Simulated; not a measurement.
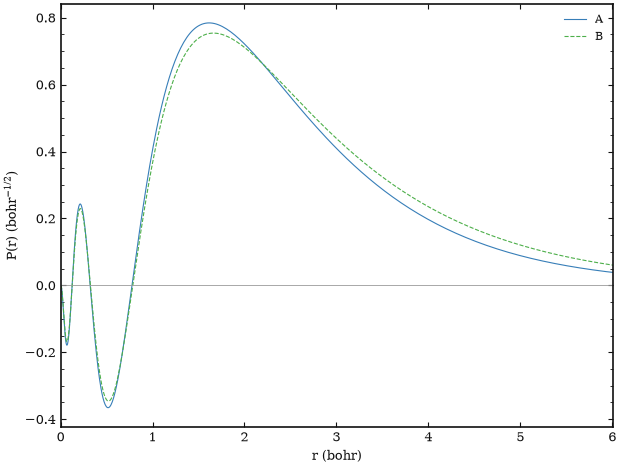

Two nuclei with the same 107 electrons, [Rn] 5f14 6d5 7s2 (high spin), were computed: Bh; Z = 107.5 with 107 electrons. All numbers are computed, not measured: scalar-relativistic Kohn-Sham, r2SCAN, spin-polarised, spherical densities, finite nucleus (the in-house radial solver).

The plot shows P(r) = r R(r) of the 6d up orbital in both runs (large components where relativistic).

Q: Assign A and B.

Answer: A is Z = 107.5 with 107 electrons (⟨r⟩ = 2.02 bohr, eigenvalue −10.5 eV); B is Bh (⟨r⟩ = 2.15 bohr, eigenvalue −5.70 eV). The larger nuclear charge pulls the orbital in.

Of two timed runs behind this, the shorter took 0.32 s of wall time and the longer 0.33 s, on one thread (processor not recorded).
